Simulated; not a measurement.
**Single-point calculation, with input and output: Al$_{5}$InSb$_{6}$**

- system: Al$_{5}$InSb$_{6}$ (P3m1, 12 atoms in the cell)
- method: DFT, PBE, dispersion d4, plane waves, PAW, no spin polarisation

The structure was made by a generator, so it may or may not be a known phase.

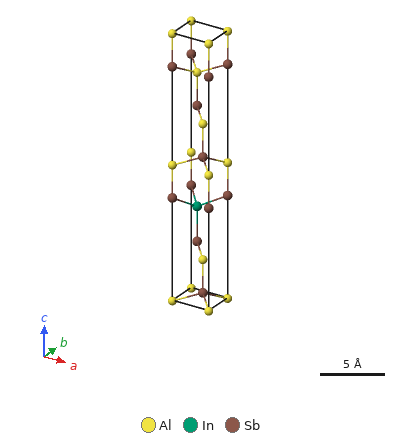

**Figure 1.** The input geometry (ball-and-stick view of the cell of the calculation, seen slightly off an axis). An atom can appear more than once, as a periodic image. Near neighbours in the periodic cell (some may lie outside the picture): Al has 4 Sb at 2.68 to 2.71 Å; In has 4 Sb at 2.79 to 2.86 Å; Sb has 4 Al at 2.70 to 2.71 Å; Sb has 1 Al at 2.68 Å and 3 In at 2.79 Å; Sb has 3 Al at 2.71 Å and 1 In at 2.86 Å.

## The input
```yaml
crystal:
  lattice:
    - [4.4494741177, 0.0, 0.0]
    - [-2.2247370588, 3.8533576194, 0.0]
    - [0.0, 0.0, 21.7898358625]
  atoms:
    - { symbol: Al, position: [0.0, 0.0, 0.9973561166] }
    - { symbol: Al, position: [0.3333333333, 0.6666666667, 0.8334289456] }
    - { symbol: Al, position: [0.6666666667, 0.3333333333, 0.6694821896] }
    - { symbol: Al, position: [0.0, 0.0, 0.5056629342] }
    - { symbol: Al, position: [0.6666666667, 0.3333333333, 0.1614430289] }
    - { symbol: In, position: [0.3333333333, 0.6666666667, 0.3323106332] }
    - { symbol: Sb, position: [0.0, 0.0, 0.8735933943] }
    - { symbol: Sb, position: [0.3333333333, 0.6666666667, 0.7096724745] }
    - { symbol: Sb, position: [0.6666666667, 0.3333333333, 0.5456783939] }
    - { symbol: Sb, position: [0.0, 0.0, 0.3826066837] }
    - { symbol: Sb, position: [0.3333333333, 0.6666666667, 0.2012008438] }
    - { symbol: Sb, position: [0.6666666667, 0.3333333333, 0.0375653616] }
basis:
  ecutwfc: 420
kpoints:
  mp_grid: { grid: [6, 6, 2] }
hamiltonian:
  xc: pbe
  dispersion: d4
scf:
  occupations: { method: gaussian, width: 0.02 }
output:
  forces: true
  eigenvalues: true
  stress: true
```

Launch command:
```bash
dft run input.yaml --threads 4 --pin off --max-ram 8192MiB --backend cpu --events-out ev --progress --plain --runs-dir out
```

## The program's output
```
Engine: dft, aarch64-unknown-linux-gnu
Pseudopotentials: kind: paw
Pseudopotential: Al, paw, valence charge 3, recommended cutoff 420 eV (normal), Al.paw
Pseudopotential: In, paw, valence charge 13, recommended cutoff 420 eV (normal), In.paw
Pseudopotential: Sb, paw, valence charge 15, recommended cutoff 420 eV (normal), Sb.paw
Functional definition: PBE
  parameter kappa = 0.804
  parameter beta = 0.06672455060314922
  exchange = pbe_x(kappa = kappa, mu = beta*pi^2/3)
  correlation = pbe_c(beta = beta)
Crystal: 12 atoms, lattice volume = 373.596 Å³
Basis set: ecut = 420 eV, 7327 PW (Γ), exchange–correlation on 60×60×300 points (8 copies of the dense FFT grid, shifted against one another)
Bands: 71, of which v1, the nominal top of the filled ones, is band 59 counted from 1 (58 counted from 0)
Symmetry: 6 space group operations
Space group: P3m1 (ITA 156), of the structure as read, at distance tolerance 7.2e-5 Å
k-points: 14 of 72 (time reversal used)
Non-local potential: Al, projectors of the file, l = 0: 2, l = 1: 2, l = 2: 1
Non-local potential: In, projectors of the file, l = 0: 2, l = 1: 2, l = 2: 2, l = 3: 2
Non-local potential: Sb, projectors of the file, l = 0: 2, l = 1: 2, l = 2: 2, l = 3: 2
PAW form: soft (Blöchl's): semilocal exchange-correlation on the pseudo side does not see the compensation charge
PAW one-centre angular grid: Al, 110 points (default); XC on 64 Gauss nodes
PAW one-centre angular grid: In, 590 points (default); XC on 64 Gauss nodes
PAW one-centre angular grid: Sb, 590 points (default); XC on 64 Gauss nodes
Initial density: superposition of atomic densities (neutral atoms: chi_scale 0, normalization atom), corrected by the library's trained network
Initial wavefunctions: pseudopotential atomic-orbital guess
Functional: x = pbe(κ = 0.804, μ = 0.2195149727645171), c = pbe(β = 0.06672455060314922)
SCF iter   1: F=—  HF=-47198.093212 eV  |F-HF|=—  |Δ(HF+E_count)|=         —  Δρ=1.79e-3  dr2=3.26e-2  ethr=1.77e-3  ⟨swp⟩=7.6  Hψ=4080  notcnv=0  defer=1
preconditioner: auto → Resta (q_TF=auto, 2.251 Å⁻¹)  ε∞=3.7  [insulator: Δε(μ)=0.722 eV  Ē_g=8.824 eV  σ=0.020 eV  W_gap=1.00  n_scr=80 (ndim 8)  ℏωp=14.6 eV  f_vac=0.033  D(μ)=0.00/eV (n_scr^D=0)  ε∞_Penn≈3.7]
SCF iter   2: F=—  HF=-47198.084307 eV  |F-HF|=—  |Δ(HF+E_count)|=   8.90e-3  Δρ=1.06e-3  dr2=9.81e-3  ethr=2.76e-5  ⟨swp⟩=3.1  Hψ=1812  notcnv=0  defer=68
SCF iter   3: F=—  HF=-47198.083614 eV  |F-HF|=—  |Δ(HF+E_count)|=   6.93e-4  Δρ=4.44e-4  dr2=3.11e-3  ethr=8.32e-6  ⟨swp⟩=3.0  Hψ=1765  notcnv=0  defer=26
automatic band count: iteration 3 solves 68 bands in place of 71: the levels show a gap, and the empty bands left out lie too high to hold charge; the band table lists the bands solved (type scf.n_extra_bands for more)
SCF iter   4: F=—  HF=-47198.083395 eV  |F-HF|=—  |Δ(HF+E_count)|=   2.19e-4  Δρ=2.05e-4  dr2=3.48e-4  ethr=2.63e-6  ⟨swp⟩=2.1  Hψ=1123  notcnv=0  defer=26
SCF iter   5: F=—  HF=-47198.083502 eV  |F-HF|=—  |Δ(HF+E_count)|=   1.08e-4  Δρ=8.11e-5  dr2=1.43e-4  ethr=2.95e-7  ⟨swp⟩=2.1  Hψ=1634  notcnv=0  defer=26
SCF iter   6: F=—  HF=-47198.083544 eV  |F-HF|=—  |Δ(HF+E_count)|=   4.12e-5  Δρ=3.23e-5  dr2=6.10e-6  ethr=1.21e-7  ⟨swp⟩=2.1  Hψ=1194  notcnv=0  defer=26
SCF iter   7: F=—  HF=-47198.083476 eV  |F-HF|=—  |Δ(HF+E_count)|=   6.75e-5  Δρ=1.17e-5  dr2=6.27e-6  ethr=5.17e-9  ⟨swp⟩=2.0  Hψ=1700  notcnv=0  defer=27
SCF iter   8: F=—  HF=-47198.083476 eV  |F-HF|=—  |Δ(HF+E_count)|=   1.23e-7  Δρ=4.81e-6  dr2=3.02e-7  ethr=5.17e-9  ⟨swp⟩=2.0  Hψ=1083  notcnv=0  defer=27
SCF iter   9: F=-47198.083476 eV  HF=-47198.083476 eV  |F-HF|=6.58e-9  |Δ(HF+E_count)|=   2.30e-7  Δρ=2.00e-6  dr2=3.92e-8  ethr=8.47e-11  ⟨swp⟩=11.1  Hψ=3879  notcnv=0
SCF 1 converged in 9 iterations: F = -47198.083476 eV  dr2 = 3.92e-8
  greatest PAW one-centre occupation: 0.995 electrons in one spin orbital (limit 2), on the Sb atom at site 9 (counted from 0), in its partial waves of l = 2
SCF converged after 9 iterations
Free energy (F): -47198.083476 eV
Harris-Foulkes:  -47198.083476 eV  (|F-HF|=6.58e-9)
Internal energy: -47198.083476 eV  (E = F + TS)
E sigma→0 (E₀):  -47198.083476 eV
Fermi energy:    6.532333 eV
--- Per-component energies (eV) ---
  E_band       = -1337.752738
  E_kinetic    = 1593.604026
  E_local      = -14128.519857  (includes V_loc(G=0)·N_el)
  E_nonlocal   = 2599.791333
  E_hartree    = 6359.558260
  E_xc         = -1238.329535
  E_vxc        = -813.674365  (∫ρ·V_xc dr)
  E_paw        = -33954.414099  (= ΣΔE_a)
  E_vpaw       = -3308.074264  (= ΣTr[D̂ρ^β])
  E_aug_tail   = 0.000006  (compensation charges beyond the density's cutoff)
  E_ewald      = -8425.796219
  E_disp       = -3.977392  (pairwise vdW)
  E_smearing   = -0.000000  (= −TS)
  E_closure    = 0.000000  (closes the sum)
  Σ components = -47198.083476   (vs F -47198.083476, Δ=0.00e0)
--- Forces (eV/Å), atoms counted from 1 ---
  atom   1  Al     0.00000000     0.00000000     0.00127006
  atom   2  Al     0.00000000     0.00000000     0.00076191
  atom   3  Al     0.00000000     0.00000000     0.00057938
  atom   4  Al     0.00000000     0.00000000     0.00005206
  atom   5  Al     0.00000000     0.00000000    -0.00453079
  atom   6  In     0.00000000     0.00000000     0.00014463
  atom   7  Sb     0.00000000    -0.00000000    -0.00087392
  atom   8  Sb    -0.00000000    -0.00000000    -0.00113848
  atom   9  Sb    -0.00000000    -0.00000000    -0.00500677
  atom  10  Sb     0.00000000    -0.00000000     0.00621217
  atom  11  Sb    -0.00000000    -0.00000000     0.00264711
  atom  12  Sb     0.00000000    -0.00000000    -0.00011320
  max |Σ_I F_I| component: 4.17e-6 eV/Å
--- Stress (GPa, compression-positive) ---
       -1.875088       0.000000       0.000000
        0.000000      -1.875088       0.000000
        0.000000       0.000000      -1.872154
  P = ⅓ Tr σ = -1.8741 GPa (-18.741 kbar)
--- Band table (eV; the first three rows and the last of 14) ---
  k-point 0: bands = ["-22.3375", "-22.3233", "-22.3233", "-22.3051", "-22.3051", "-22.2706", "-22.2702", "-22.2702", "-22.2694", "-22.2691", "-22.2686", "-22.2686", "-22.2682", "-22.2682", "-22.2671", "-22.2659", "-22.2659", "-22.2539", "-22.2539", "-22.2528", "-22.2528", "-22.2523", "-22.2523", "-22.2502", "-22.2502", "-22.1554", "-22.1554", "-22.1543", "-22.1373", "-22.1373", "-8.2772", "-8.2562", "-8.2562", "-8.1828", "-8.1828", "-4.5173", "-4.2927", "-4.2580", "-3.6725", "-3.6563", "-3.2246", "0.6797", "1.5998", "1.7320", "3.7564", "3.9022", "4.9817", "4.9817", "5.1174", "5.1174", "5.2575", "5.2575", "5.5465", "5.5465", "5.7055", "5.7055", "5.9289", "6.1921", "6.1921", "6.8722", "6.9718", "7.1215", "7.2965", "7.5429", "7.7709", "8.9715", "8.9715", "9.0632"]
  k-point 1: bands = ["-22.3375", "-22.3233", "-22.3233", "-22.3051", "-22.3051", "-22.2706", "-22.2702", "-22.2702", "-22.2694", "-22.2691", "-22.2686", "-22.2686", "-22.2682", "-22.2682", "-22.2671", "-22.2659", "-22.2659", "-22.2539", "-22.2539", "-22.2528", "-22.2528", "-22.2523", "-22.2523", "-22.2502", "-22.2502", "-22.1554", "-22.1554", "-22.1543", "-22.1373", "-22.1373", "-8.2772", "-8.2562", "-8.2562", "-8.1829", "-8.1829", "-4.4743", "-4.4350", "-4.0118", "-3.9863", "-3.3627", "-3.3528", "0.9009", "1.0015", "2.5887", "2.7372", "4.9896", "4.9896", "5.0029", "5.0879", "5.0879", "5.1153", "5.3133", "5.3133", "5.4773", "5.4773", "5.7476", "5.7476", "6.1841", "6.1841", "6.9759", "7.0912", "7.3218", "7.3974", "7.4487", "7.6623", "9.0486", "9.0486", "9.1499"]
  k-point 2: bands = ["-22.3370", "-22.3236", "-22.3232", "-22.3051", "-22.3044", "-22.2708", "-22.2701", "-22.2696", "-22.2691", "-22.2688", "-22.2683", "-22.2680", "-22.2679", "-22.2675", "-22.2667", "-22.2657", "-22.2652", "-22.2542", "-22.2538", "-22.2529", "-22.2526", "-22.2525", "-22.2521", "-22.2504", "-22.2500", "-22.1555", "-22.1550", "-22.1539", "-22.1374", "-22.1369", "-8.2875", "-8.2534", "-8.2499", "-8.1862", "-8.1819", "-4.3073", "-4.0922", "-4.0477", "-3.4895", "-3.4750", "-3.0660", "0.7729", "1.5685", "1.7063", "3.1174", "3.3524", "3.6989", "3.8198", "4.0489", "4.3104", "4.5768", "4.7115", "4.7645", "4.9502", "5.0446", "5.2016", "5.4967", "5.6377", "5.8710", "7.7951", "7.9390", "8.0001", "8.0459", "8.1429", "8.4088", "8.9202", "9.1180", "9.4190"]
  k-point 13: bands = ["-22.3354", "-22.3241", "-22.3235", "-22.3038", "-22.3033", "-22.2700", "-22.2698", "-22.2690", "-22.2679", "-22.2674", "-22.2671", "-22.2668", "-22.2665", "-22.2664", "-22.2652", "-22.2645", "-22.2642", "-22.2542", "-22.2541", "-22.2528", "-22.2525", "-22.2524", "-22.2520", "-22.2502", "-22.2500", "-22.1548", "-22.1546", "-22.1527", "-22.1366", "-22.1366", "-8.3209", "-8.2397", "-8.2388", "-8.1862", "-8.1843", "-2.8888", "-2.8871", "-2.8868", "-2.8833", "-2.8252", "-2.5616", "0.7123", "0.8613", "0.8615", "0.8638", "0.8699", "0.8961", "2.8507", "2.8536", "2.8604", "2.8750", "2.9117", "3.1814", "4.1824", "4.2235", "4.2406", "4.2454", "4.2781", "4.3169", "8.0319", "8.2917", "8.3091", "8.3238", "8.3756", "8.4202", "10.4578", "10.5465", "10.6017"]
```

## Summary

```tsv
quantity	value
outcome	converged
space group (tolerance 0.01 Å)	P3m1 (156)
electrons treated	118
free energy	−47198.0835 eV
Fermi energy	6.532 eV
gap on the k-point mesh	0.68 eV
pressure	−1.87 GPa
largest force (length of the vector)	0.006 eV/Å
hardware	4 threads of Arm Neoverse V1, 24 GiB of memory available, shared host
wall time	9.8 s (CPU time 38 s)
peak memory	0.99 GiB
```

Settings chosen away from the usual ones: hamiltonian.dispersion set to d4.
